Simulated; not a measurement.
**NaAg₂: geometry relaxation (part 1 of 2)**

System: NaAg₂ (P1, 6 atoms in the cell).
Method: DFT with r2SCAN, PAW plane waves, no spin polarisation.

The structure is a generated one, with these elements put on the sites of a known structure type; it need not be a known phase. Figures and captions count atoms from 1; the log counts them from 0 in places.

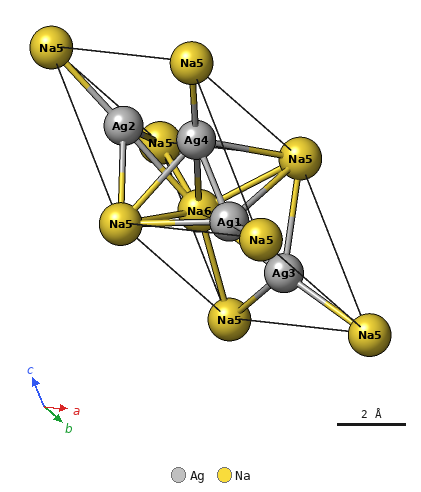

**Figure 1.** The input geometry (ball-and-stick view of the cell of the calculation, set on other vectors, seen at an oblique angle; atoms are numbered from 1 in the order of the input).

### Input
```yaml
crystal:
  lattice:
    - [0.00994487, 4.08003985, 4.1717296]
    - [4.0473547, 0.01994462, 4.16172884]
    - [4.08486696, 4.10755236, -0.01756764]
  atoms:
    - { symbol: Ag, position: [0.634711, 0.61987, 0.641803] }
    - { symbol: Ag, position: [0.121851, 0.635423, 0.631639] }
    - { symbol: Ag, position: [0.604082, 0.648354, 0.100516] }
    - { symbol: Ag, position: [0.644237, 0.056238, 0.67374] }
    - { symbol: Na, position: [0.983667, 0.030296, 0.954232] }
    - { symbol: Na, position: [0.226762, 0.271262, 0.237358] }
kpoints:
  mp_grid: { grid: [4, 4, 4], shift: [0.5, 0.5, 0.0] }
magnetization:
  spin_polarized: false
scf:
  occupations: { method: cold, width: 0.0127 }
  lower_state_search: "off"
hamiltonian:
  pseudopotentials: { kind: paw }
  xc: r2scan
basis:
  ecutwfc: 500
  fft_grid_basis: typed
relax:
  max_steps: 80
  cell: { p_target: 0.0 }
  f_tol: 0.03
output:
  forces: true
  stress: true
  eigenvalues: true
  populations: true
  elf: true
  write_potential: true
  volumetric_format: npy
  dos:
    e_range: [-12, 8]
    de: 0.05
    projected: { site_lists: { Ag: [Ag], Na: [Na] } }
  write_density: true
  bader: false
checkpoint:
  read: saved_state
```

Machine: 2 threads of Arm Neoverse N1, 98 GiB of memory available, shared host.

Launch command:
```bash
dft run input.yaml --threads 2 --pin off --max-ram 2560MiB --backend cpu --events-out ev --progress --plain --runs-dir out
```

### Output
```
Engine: dft, aarch64-unknown-linux-gnu
Pseudopotentials: kind: paw
Pseudopotential: Ag, paw, valence charge 19, recommended cutoff 500 eV (meta_gga), Ag.paw
Pseudopotential: Na, paw, valence charge 9, recommended cutoff 500 eV (meta_gga), Na.paw
Functional definition: r2SCAN
  parameter k0 = 0.174
  parameter k1 = 0.065
  parameter a1 = 4.9479
  exchange = r2scan_x(k0 = k0, k1 = k1, a1 = a1)
  correlation = r2scan_c
Crystal: 6 atoms, lattice volume = 138.495 Å³
Basis set: ecut = 500 eV, 3535 PW (Γ), exchange–correlation on 180×180×180 points (64 copies of the dense FFT grid, shifted against one another)
Bands: 57, of which v1, the nominal top of the filled ones, is band 47 counted from 1 (46 counted from 0)
Symmetry: 1 space group operations
Space group: P1 (ITA 1), of the structure as read, at distance tolerance 5.2e-5 Å
k-points: 32 of 64 (time reversal used)
Non-local potential: Ag, projectors of the file, l = 0: 3, l = 1: 2, l = 2: 2, l = 3: 1
Non-local potential: Na, projectors of the file, l = 0: 3, l = 1: 2, l = 2: 1
PAW form: soft (Blöchl's): semilocal exchange-correlation on the pseudo side does not see the compensation charge
PAW frozen core: Ag, regenerated for the run's functional (the file was generated under x = pbe(κ = 0.804, μ = 0.2195149727645171), c = pbe(β = 0.06672455060314922))
PAW frozen core: Na, regenerated for the run's functional (the file was generated under x = pbe(κ = 0.804, μ = 0.2195149727645171), c = pbe(β = 0.06672455060314922))
PAW one-centre angular grid: Ag, 590 points (default); XC on 160 Gauss nodes
PAW one-centre angular grid: Na, 302 points (default); XC on 339 of its mesh's 2595 points in the sphere
Initial density: read from a saved state, or passed on in memory by an earlier SCF of this step, an earlier step, the calling program or the single point that the run made first
Initial wavefunctions: pseudopotential atomic-orbital guess
Functional: x = r2scan, c = r2scan; τ floored in thin density (d = 2e-4 eV/Å³)
iter 1 solved again at ethr=8.72e-7 eV; its pass at ethr=3.10e-3 eV (dr2=8.20e-4 eV) is discarded
SCF iter   1: F=—  HF=-33392.425860 eV  |F-HF|=—  |Δ(HF+E_count)|=         —  Δρ=7.66e-4  dr2=6.61e-4  dr2_τ=3.49e-4  ethr=8.72e-7  ⟨swp⟩=3.7  Hψ=10852  notcnv=0
preconditioner: auto → LDOS  [metal: Δε(μ)=0.004 eV  Ē_g=9.209 eV  σ=0.013 eV  W_gap=0.24  n_scr=46 (ndim 8)  ℏωp=21.4 eV  f_vac=0.074  D(μ)=6.05/eV (n_scr^D=58)  β→1.0]
SCF iter   2: F=—  HF=-33392.433915 eV  |F-HF|=—  |Δ(HF+E_count)|=   8.06e-3  S|Δr|=    0.00e0  Δρ=4.53e-4  dr2=2.37e-4  dr2_τ=1.84e-5  ethr=7.03e-7  ⟨swp⟩=2.2  Hψ=3656  notcnv=0
SCF iter   3: F=—  HF=-33392.433937 eV  |F-HF|=—  |Δ(HF+E_count)|=   2.24e-5  S|Δr|=    0.00e0  Δρ=2.46e-4  dr2=1.13e-4  dr2_τ=4.61e-6  ethr=2.53e-7  ⟨swp⟩=2.0  Hψ=3329  notcnv=0
SCF iter   4: F=—  HF=-33392.433940 eV  |F-HF|=—  |Δ(HF+E_count)|=   2.68e-6  S|Δr|=    0.00e0  Δρ=1.17e-4  dr2=3.31e-5  dr2_τ=5.30e-7  ethr=1.20e-7  ⟨swp⟩=2.0  Hψ=2513  notcnv=0
SCF iter   5: F=—  HF=-33392.434058 eV  |F-HF|=—  |Δ(HF+E_count)|=   1.18e-4  S|Δr|=    0.00e0  Δρ=7.16e-5  dr2=1.27e-5  dr2_τ=2.76e-7  ethr=3.52e-8  ⟨swp⟩=2.1  Hψ=2752  notcnv=0
SCF iter   6: F=—  HF=-33392.434057 eV  |F-HF|=—  |Δ(HF+E_count)|=   9.79e-7  S|Δr|=    0.00e0  Δρ=2.79e-5  dr2=1.91e-6  dr2_τ=4.81e-8  ethr=1.35e-8  ⟨swp⟩=2.0  Hψ=2533  notcnv=0
SCF iter   7: F=—  HF=-33392.434057 eV  |F-HF|=—  |Δ(HF+E_count)|=   6.09e-7  S|Δr|=    0.00e0  Δρ=1.60e-5  dr2=4.63e-7  dr2_τ=1.77e-8  ethr=2.03e-9  ⟨swp⟩=2.0  Hψ=2561  notcnv=0
SCF iter   8: F=-33392.434058 eV  HF=-33392.434058 eV  |F-HF|=2.19e-8  |Δ(HF+E_count)|=   1.34e-7  S|Δr|=    0.00e0  Δρ=5.09e-6  dr2=4.70e-8  dr2_τ=3.68e-9  ethr=1.06e-10  ⟨swp⟩=6.3  Hψ=11226  notcnv=0
SCF 1 converged in 8 iterations: F = -33392.434058 eV  dr2 = 4.70e-8
  greatest PAW one-centre occupation: 1.001 electrons in one spin orbital (limit 2), on the Ag atom at site 2 (counted from 0), in its partial waves of l = 1
relax step   1: F+E_penalty+E_count = -33392.43405762 eV  Δ(F+E_penalty+E_count) = +0.000e0 eV  max|allowed force component| = 2.340e0 eV/Å  Δτ_max = 0.0000 Å  P = -0.410 GPa  Ω = 138.495 Å³  (8 SCF iters, dr2 threshold 1.00e-7 eV, accepted)
Crystal: 6 atoms, lattice volume = 130.938 Å³
Basis set: ecut = 500 eV, 3329 PW (Γ), exchange–correlation on 180×180×180 points (64 copies of the dense FFT grid, shifted against one another)
Initial density: handed on by an earlier stage of this run
Initial wavefunctions: those handed on with the density
iter 1 solved again at ethr=9.23e-5 eV; its pass at ethr=3.10e-3 eV (dr2=8.67e-2 eV) is discarded
SCF iter   1: F=—  HF=-33391.912713 eV  |F-HF|=—  |Δ(HF+E_count)|=         —  Δρ=7.30e-3  dr2=8.94e-2  dr2_τ=1.08e1  ethr=9.23e-5  ⟨swp⟩=2.8  Hψ=8069  notcnv=0
preconditioner: auto → LDOS  [insulator: Δε(μ)=0.033 eV  Ē_g=13.785 eV  σ=0.013 eV  W_gap=0.98  n_scr=34 (ndim 8)  ℏωp=24.7 eV  f_vac=0.051  D(μ)=1.85/eV (n_scr^D=14)  ε∞_Penn≈4.2  β→1.0]
SCF iter   2: F=—  HF=-33393.274442 eV  |F-HF|=—  |Δ(HF+E_count)|=    1.36e0  S|Δr|=    0.00e0  Δρ=7.84e-3  dr2=1.27e-1  dr2_τ=2.45e-3  ethr=9.23e-5  ⟨swp⟩=4.3  Hψ=4047  notcnv=0
SCF iter   3: F=—  HF=-33393.242408 eV  |F-HF|=—  |Δ(HF+E_count)|=   3.20e-2  S|Δr|=    0.00e0  Δρ=3.51e-3  dr2=1.21e-2  dr2_τ=9.46e-4  ethr=9.23e-5  ⟨swp⟩=2.6  Hψ=3098  notcnv=0  defer=106
SCF iter   4: F=—  HF=-33393.240865 eV  |F-HF|=—  |Δ(HF+E_count)|=   1.54e-3  S|Δr|=    0.00e0  Δρ=1.93e-3  dr2=3.84e-3  dr2_τ=2.87e-4  ethr=1.29e-5  ⟨swp⟩=2.8  Hψ=3403  notcnv=0  defer=106
SCF iter   5: F=—  HF=-33393.240250 eV  |F-HF|=—  |Δ(HF+E_count)|=   6.15e-4  S|Δr|=    0.00e0  Δρ=6.37e-4  dr2=8.30e-4  dr2_τ=2.73e-5  ethr=4.08e-6  ⟨swp⟩=2.0  Hψ=3221  notcnv=0  defer=106
SCF iter   6: F=—  HF=-33393.240154 eV  |F-HF|=—  |Δ(HF+E_count)|=   9.59e-5  S|Δr|=    0.00e0  Δρ=2.77e-4  dr2=2.19e-4  dr2_τ=3.75e-6  ethr=8.83e-7  ⟨swp⟩=2.0  Hψ=2464  notcnv=0  defer=106
SCF iter   7: F=—  HF=-33393.240283 eV  |F-HF|=—  |Δ(HF+E_count)|=   1.29e-4  S|Δr|=    0.00e0  Δρ=1.37e-4  dr2=3.87e-5  dr2_τ=1.30e-6  ethr=2.33e-7  ⟨swp⟩=2.0  Hψ=2464  notcnv=0  defer=106
SCF iter   8: F=—  HF=-33393.240280 eV  |F-HF|=—  |Δ(HF+E_count)|=   2.78e-6  S|Δr|=    0.00e0  Δρ=5.65e-5  dr2=8.41e-6  dr2_τ=2.00e-7  ethr=4.11e-8  ⟨swp⟩=2.0  Hψ=2455  notcnv=0  defer=106
SCF iter   9: F=—  HF=-33393.240281 eV  |F-HF|=—  |Δ(HF+E_count)|=   5.00e-7  S|Δr|=    0.00e0  Δρ=2.40e-5  dr2=1.24e-6  dr2_τ=4.19e-8  ethr=8.94e-9  ⟨swp⟩=2.0  Hψ=2455  notcnv=0  defer=106
SCF iter  10: F=-33393.240281 eV  HF=-33393.240281 eV  |F-HF|=1.44e-7  |Δ(HF+E_count)|=   2.99e-7  S|Δr|=    0.00e0  Δρ=1.19e-5  dr2=3.00e-7  dr2_τ=1.31e-8  ethr=6.38e-10  ⟨swp⟩=14.1  Hψ=13615  notcnv=0
SCF 2 converged in 10 iterations: F = -33393.240281 eV  dr2 = 3.00e-7
  greatest PAW one-centre occupation: 1.000 electrons in one spin orbital (limit 2), on the Ag atom at site 2 (counted from 0), in its partial waves of l = 1
relax step   2: F+E_penalty+E_count = -33393.24028096 eV  Δ(F+E_penalty+E_count) = -8.062e-1 eV  max|allowed force component| = 6.362e-1 eV/Å  Δτ_max = 0.1947 Å  P = -1.742 GPa  Ω = 130.938 Å³  energy of the carried Pulay correction = +2.301e-3 eV  (10 SCF iters, dr2 threshold 6.00e-7 eV, accepted)
Crystal: 6 atoms, lattice volume = 125.187 Å³
Basis set: ecut = 500 eV, 3199 PW (Γ), exchange–correlation on 180×180×180 points (64 copies of the dense FFT grid, shifted against one another)
iter 1 solved again at ethr=1.83e-4 eV; its pass at ethr=3.10e-3 eV (dr2=1.72e-1 eV) is discarded
SCF iter   1: F=—  HF=-33392.259918 eV  |F-HF|=—  |Δ(HF+E_count)|=         —  Δρ=1.20e-2  dr2=1.75e-1  dr2_τ=7.31e0  ethr=1.83e-4  ⟨swp⟩=2.7  Hψ=8006  notcnv=0
preconditioner: auto → LDOS  [insulator: Δε(μ)=0.025 eV  Ē_g=14.007 eV  σ=0.013 eV  W_gap=0.78  n_scr=34 (ndim 8)  ℏωp=25.3 eV  f_vac=0.036  D(μ)=3.36/eV (n_scr^D=14)  ε∞_Penn≈4.3  β→1.0]
SCF iter   2: F=—  HF=-33393.437006 eV  |F-HF|=—  |Δ(HF+E_count)|=    1.18e0  S|Δr|=    0.00e0  Δρ=9.08e-3  dr2=8.89e-2  dr2_τ=4.51e-3  ethr=1.83e-4  ⟨swp⟩=4.2  Hψ=4024  notcnv=0
SCF iter   3: F=—  HF=-33393.419489 eV  |F-HF|=—  |Δ(HF+E_count)|=   1.75e-2  S|Δr|=    0.00e0  Δρ=3.14e-3  dr2=8.49e-3  dr2_τ=6.80e-4  ethr=9.46e-5  ⟨swp⟩=2.5  Hψ=3102  notcnv=0  defer=103
SCF iter   4: F=—  HF=-33393.419181 eV  |F-HF|=—  |Δ(HF+E_count)|=   3.08e-4  S|Δr|=    0.00e0  Δρ=1.46e-3  dr2=2.07e-3  dr2_τ=1.62e-4  ethr=9.03e-6  ⟨swp⟩=2.0  Hψ=3399  notcnv=0  defer=103
SCF iter   5: F=—  HF=-33393.419105 eV  |F-HF|=—  |Δ(HF+E_count)|=   7.66e-5  S|Δr|=    0.00e0  Δρ=4.47e-4  dr2=3.23e-4  dr2_τ=2.27e-5  ethr=2.21e-6  ⟨swp⟩=2.0  Hψ=3138  notcnv=0  defer=103
SCF iter   6: F=—  HF=-33393.419197 eV  |F-HF|=—  |Δ(HF+E_count)|=   9.25e-5  S|Δr|=    0.00e0  Δρ=1.60e-4  dr2=5.71e-5  dr2_τ=1.37e-6  ethr=3.43e-7  ⟨swp⟩=2.0  Hψ=2458  notcnv=0  defer=103
SCF iter   7: F=—  HF=-33393.419218 eV  |F-HF|=—  |Δ(HF+E_count)|=   2.10e-5  S|Δr|=    0.00e0  Δρ=1.29e-4  dr2=3.02e-5  dr2_τ=8.59e-7  ethr=6.08e-8  ⟨swp⟩=2.0  Hψ=2447  notcnv=0  defer=103
SCF iter   8: F=—  HF=-33393.419220 eV  |F-HF|=—  |Δ(HF+E_count)|=   1.88e-6  S|Δr|=    0.00e0  Δρ=6.17e-5  dr2=8.61e-6  dr2_τ=2.38e-7  ethr=3.22e-8  ⟨swp⟩=2.0  Hψ=2447  notcnv=0  defer=103
SCF iter   9: F=—  HF=-33393.419219 eV  |F-HF|=—  |Δ(HF+E_count)|=   5.75e-7  S|Δr|=    0.00e0  Δρ=2.53e-5  dr2=9.72e-7  dr2_τ=4.26e-8  ethr=9.16e-9  ⟨swp⟩=2.0  Hψ=2435  notcnv=0  defer=103
SCF iter  10: F=-33393.419220 eV  HF=-33393.419220 eV  |F-HF|=3.00e-8  |Δ(HF+E_count)|=   5.74e-7  S|Δr|=    0.00e0  Δρ=1.17e-5  dr2=2.45e-7  dr2_τ=8.56e-9  ethr=6.38e-10  ⟨swp⟩=13.8  Hψ=13330  notcnv=0
SCF 3 converged in 10 iterations: F = -33393.419220 eV  dr2 = 2.45e-7
  greatest PAW one-centre occupation: 1.000 electrons in one spin orbital (limit 2), on the Na atom at site 4 (counted from 0), in its partial waves of l = 0
relax step   3: F+E_penalty+E_count = -33393.41922003 eV  Δ(F+E_penalty+E_count) = -1.789e-1 eV  max|allowed force component| = 2.259e-2 eV/Å  Δτ_max = 0.1836 Å  P = -0.268 GPa  Ω = 125.187 Å³  energy of the carried Pulay correction = +4.141e-3 eV  (10 SCF iters, dr2 threshold 6.00e-7 eV, accepted)
Crystal: 6 atoms, lattice volume = 124.507 Å³
Basis set: ecut = 500 eV, 3161 PW (Γ), exchange–correlation on 180×180×180 points (64 copies of the dense FFT grid, shifted against one another)
iter 1 solved again at ethr=1.54e-6 eV; its pass at ethr=3.10e-3 eV (dr2=1.45e-3 eV) is discarded
SCF iter   1: F=—  HF=-33393.398480 eV  |F-HF|=—  |Δ(HF+E_count)|=         —  Δρ=1.06e-3  dr2=1.44e-3  dr2_τ=2.37e-2  ethr=1.54e-6  ⟨swp⟩=3.3  Hψ=8891  notcnv=0
preconditioner: auto → LDOS  [metal: Δε(μ)=0.005 eV  Ē_g=14.051 eV  σ=0.013 eV  W_gap=0.28  n_scr=34 (ndim 8)  ℏωp=25.3 eV  f_vac=0.035  D(μ)=4.36/eV (n_scr^D=26)  β→1.0]
SCF iter   2: F=—  HF=-33393.421201 eV  |F-HF|=—  |Δ(HF+E_count)|=   2.27e-2  S|Δr|=    0.00e0  Δρ=1.49e-3  dr2=2.21e-3  dr2_τ=1.01e-4  ethr=1.53e-6  ⟨swp⟩=2.8  Hψ=3684  notcnv=0
SCF iter   3: F=—  HF=-33393.420671 eV  |F-HF|=—  |Δ(HF+E_count)|=   5.30e-4  S|Δr|=    0.00e0  Δρ=4.68e-4  dr2=1.92e-4  dr2_τ=1.10e-5  ethr=1.53e-6  ⟨swp⟩=2.0  Hψ=2823  notcnv=0
SCF iter   4: F=—  HF=-33393.420785 eV  |F-HF|=—  |Δ(HF+E_count)|=   1.13e-4  S|Δr|=    0.00e0  Δρ=1.53e-4  dr2=2.61e-5  dr2_τ=1.73e-6  ethr=2.04e-7  ⟨swp⟩=2.0  Hψ=2559  notcnv=0
SCF iter   5: F=—  HF=-33393.420785 eV  |F-HF|=—  |Δ(HF+E_count)|=   7.61e-7  S|Δr|=    0.00e0  Δρ=1.00e-4  dr2=1.19e-5  dr2_τ=7.58e-7  ethr=2.78e-8  ⟨swp⟩=2.0  Hψ=3329  notcnv=0
SCF iter   6: F=—  HF=-33393.420783 eV  |F-HF|=—  |Δ(HF+E_count)|=   2.41e-6  S|Δr|=    0.00e0  Δρ=2.19e-5  dr2=7.49e-7  dr2_τ=3.07e-8  ethr=1.27e-8  ⟨swp⟩=2.0  Hψ=2489  notcnv=0
SCF iter   7: F=-33393.420783 eV  HF=-33393.420783 eV  |F-HF|=1.93e-7  |Δ(HF+E_count)|=   2.52e-7  S|Δr|=    0.00e0  Δρ=1.31e-5  dr2=2.70e-7  dr2_τ=1.46e-8  ethr=6.38e-10  ⟨swp⟩=10.2  Hψ=12437  notcnv=0
SCF 4 converged in 7 iterations: F = -33393.420783 eV  dr2 = 2.70e-7
  greatest PAW one-centre occupation: 1.000 electrons in one spin orbital (limit 2), on the Na atom at site 5 (counted from 0), in its partial waves of l = 0
relax step   4: F+E_penalty+E_count = -33393.42078301 eV  Δ(F+E_penalty+E_count) = -1.563e-3 eV  max|allowed force component| = 1.303e-3 eV/Å  Δτ_max = 0.0126 Å  P = +0.023 GPa  Ω = 124.507 Å³  energy of the carried Pulay correction = +4.364e-3 eV  (7 SCF iters, dr2 threshold 6.00e-7 eV, accepted)
Crystal: 6 atoms, lattice volume = 124.555 Å³
Basis set: ecut = 500 eV, 3169 PW (Γ), exchange–correlation on 180×180×180 points (64 copies of the dense FFT grid, shifted against one another)
iter 1 solved again at ethr=3.56e-8 eV; its pass at ethr=3.10e-3 eV (dr2=3.35e-5 eV) is discarded
SCF iter   1: F=—  HF=-33393.420268 eV  |F-HF|=—  |Δ(HF+E_count)|=         —  Δρ=1.48e-4  dr2=4.15e-5  dr2_τ=3.57e-4  ethr=3.56e-8  ⟨swp⟩=3.2  Hψ=7067  notcnv=0  defer=1
preconditioner: auto → LDOS  [metal: Δε(μ)=0.006 eV  Ē_g=14.049 eV  σ=0.013 eV  W_gap=0.30  n_scr=34 (ndim 8)  ℏωp=25.3 eV  f_vac=0.035  D(μ)=5.09/eV (n_scr^D=50)  β→1.0]
SCF iter   2: F=—  HF=-33393.420696 eV  |F-HF|=—  |Δ(HF+E_count)|=   4.27e-4  S|Δr|=    0.00e0  Δρ=1.31e-4  dr2=2.10e-5  dr2_τ=7.78e-7  ethr=3.56e-8  ⟨swp⟩=2.0  Hψ=3329  notcnv=0
SCF iter   3: F=—  HF=-33393.420783 eV  |F-HF|=—  |Δ(HF+E_count)|=   8.77e-5  S|Δr|=    0.00e0  Δρ=5.96e-5  dr2=6.51e-6  dr2_τ=2.28e-7  ethr=2.23e-8  ⟨swp⟩=2.0  Hψ=3117  notcnv=0
SCF iter   4: F=—  HF=-33393.420783 eV  |F-HF|=—  |Δ(HF+E_count)|=   6.73e-8  S|Δr|=    0.00e0  Δρ=3.40e-5  dr2=2.12e-6  dr2_τ=6.67e-8  ethr=6.93e-9  ⟨swp⟩=2.0  Hψ=2667  notcnv=0
SCF iter   5: F=—  HF=-33393.420783 eV  |F-HF|=—  |Δ(HF+E_count)|=   7.84e-8  S|Δr|=    0.00e0  Δρ=1.74e-5  dr2=4.62e-7  dr2_τ=9.17e-9  ethr=2.25e-9  ⟨swp⟩=2.0  Hψ=2535  notcnv=0
SCF iter   6: F=—  HF=-33393.420783 eV  |F-HF|=—  |Δ(HF+E_count)|=   1.88e-8  S|Δr|=    0.00e0  Δρ=1.28e-5  dr2=1.71e-7  dr2_τ=1.00e-8  ethr=4.91e-10  ⟨swp⟩=2.0  Hψ=2559  notcnv=0
SCF iter   7: F=-33393.420783 eV  HF=-33393.420783 eV  |F-HF|=6.66e-9  |Δ(HF+E_count)|=   6.10e-9  S|Δr|=    0.00e0  Δρ=3.71e-6  dr2=2.04e-8  dr2_τ=7.55e-10  ethr=3.19e-11  ⟨swp⟩=5.6  Hψ=11015  notcnv=0
SCF 5 converged in 7 iterations: F = -33393.420783 eV  dr2 = 2.04e-8
relax step   5: F+E_penalty+E_count = -33393.42078326 eV  Δ(F+E_penalty+E_count) = -2.492e-7 eV  max|allowed force component| = 3.452e-4 eV/Å  Δτ_max = 0.0004 Å  P = -0.000 GPa  Ω = 124.555 Å³  energy of the carried Pulay correction = +4.348e-3 eV  (7 SCF iters, dr2 threshold 3.00e-8 eV, accepted)
Crystal: 6 atoms, lattice volume = 124.548 Å³
Basis set: ecut = 500 eV, 3163 PW (Γ), exchange–correlation on 180×180×180 points (64 copies of the dense FFT grid, shifted against one another)
iter 1 solved again at ethr=2.43e-9 eV; its pass at ethr=3.10e-3 eV (dr2=2.29e-6 eV) is discarded
SCF iter   1: F=—  HF=-33393.420755 eV  |F-HF|=—  |Δ(HF+E_count)|=         —  Δρ=3.75e-5  dr2=1.89e-6  dr2_τ=4.70e-5  ethr=2.43e-9  ⟨swp⟩=3.1  Hψ=7206  notcnv=0  defer=1
preconditioner: auto → LDOS  [metal: Δε(μ)=0.006 eV  Ē_g=14.049 eV  σ=0.013 eV  W_gap=0.34  n_scr=34 (ndim 8)  ℏωp=25.3 eV  f_vac=0.035  D(μ)=4.90/eV (n_scr^D=50)  β→1.0]
SCF iter   2: F=—  HF=-33393.420812 eV  |F-HF|=—  |Δ(HF+E_count)|=   5.72e-5  S|Δr|=    0.00e0  Δρ=3.41e-5  dr2=1.21e-6  dr2_τ=4.44e-8  ethr=2.01e-9  ⟨swp⟩=2.4  Hψ=3346  notcnv=0
SCF iter   3: F=—  HF=-33393.420812 eV  |F-HF|=—  |Δ(HF+E_count)|=   3.03e-8  S|Δr|=    0.00e0  Δρ=1.44e-5  dr2=3.04e-7  dr2_τ=9.35e-9  ethr=1.29e-9  ⟨swp⟩=2.0  Hψ=2553  notcnv=0
SCF iter   4: F=—  HF=-33393.420812 eV  |F-HF|=—  |Δ(HF+E_count)|=   4.89e-8  S|Δr|=    0.00e0  Δρ=8.92e-6  dr2=1.15e-7  dr2_τ=5.04e-9  ethr=3.24e-10  ⟨swp⟩=2.0  Hψ=2868  notcnv=0
SCF iter   5: F=—  HF=-33393.420812 eV  |F-HF|=—  |Δ(HF+E_count)|=   9.78e-9  S|Δr|=    0.00e0  Δρ=4.33e-6  dr2=2.32e-8  dr2_τ=9.20e-10  ethr=1.23e-10  ⟨swp⟩=2.0  Hψ=2553  notcnv=0
SCF iter   6: F=-33393.420812 eV  HF=-33393.420812 eV  |F-HF|=3.54e-9  |Δ(HF+E_count)|=   1.27e-9  S|Δr|=    0.00e0  Δρ=2.81e-6  dr2=8.69e-9  dr2_τ=3.42e-10  ethr=1.16e-11  ⟨swp⟩=7.3  Hψ=9563  notcnv=0
SCF 6 converged in 6 iterations: F = -33393.420812 eV  dr2 = 8.69e-9
relax step   6: F+E_penalty+E_count = -33393.42081210 eV  Δ(F+E_penalty+E_count) = -2.883e-5 eV  max|allowed force component| = 5.065e-4 eV/Å  Δτ_max = 0.0002 Å  P = +0.004 GPa  Ω = 124.548 Å³  energy of the carried Pulay correction = +4.351e-3 eV  (6 SCF iters, dr2 threshold 1.09e-8 eV, accepted)
Initial wavefunctions: pseudopotential atomic-orbital guess (no wavefunctions were taken with the density)
iter 1 solved again at ethr=2.52e-8 eV; its pass at ethr=3.10e-3 eV (dr2=2.37e-5 eV) is discarded
```

Run time: the run behind this (6 atoms in its input) needed 6.8 min (wall time) on 2 threads of Arm Neoverse N1. The machine was shared, so the time is rough. The program was a development build.
